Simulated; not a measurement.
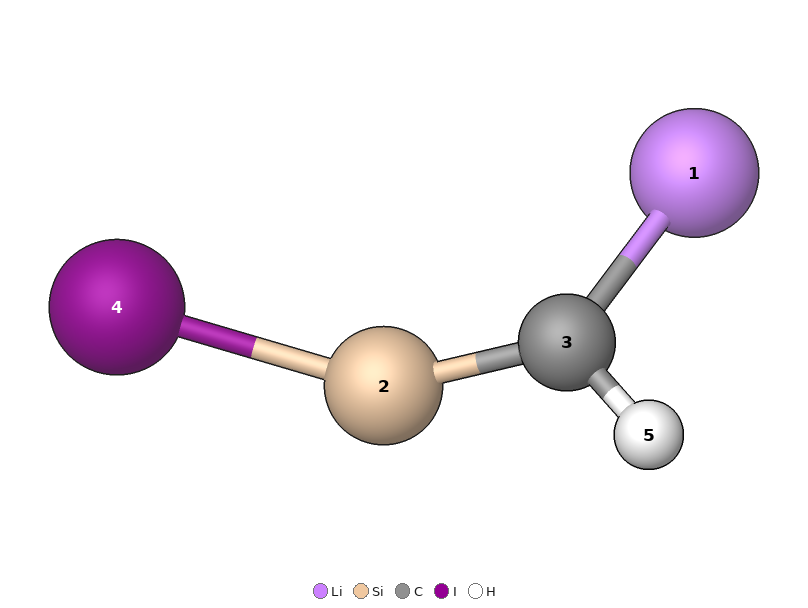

Atoms carry their numbers in the input. The species has charge +1 and is a spin singlet. Computed geometry: PBE-D4/def2-SVP optimisation. No frequency run is at hand to confirm it as a minimum.

What are the angles C3–Si2–I4, Li1–C3–Si2, Li1–C3–H5, Si2–C3–H5?

```
     angle  degrees
 C3–Si2–I4    147.8
Li1–C3–Si2    119.5
 Li1–C3–H5    108.8
 Si2–C3–H5    122.0
```

Time and hardware: the calculation behind this (5 atoms in its input) took 31 s of wall time on 2 threads of Arm Neoverse V1. The host was shared with other jobs. The program was a development build.
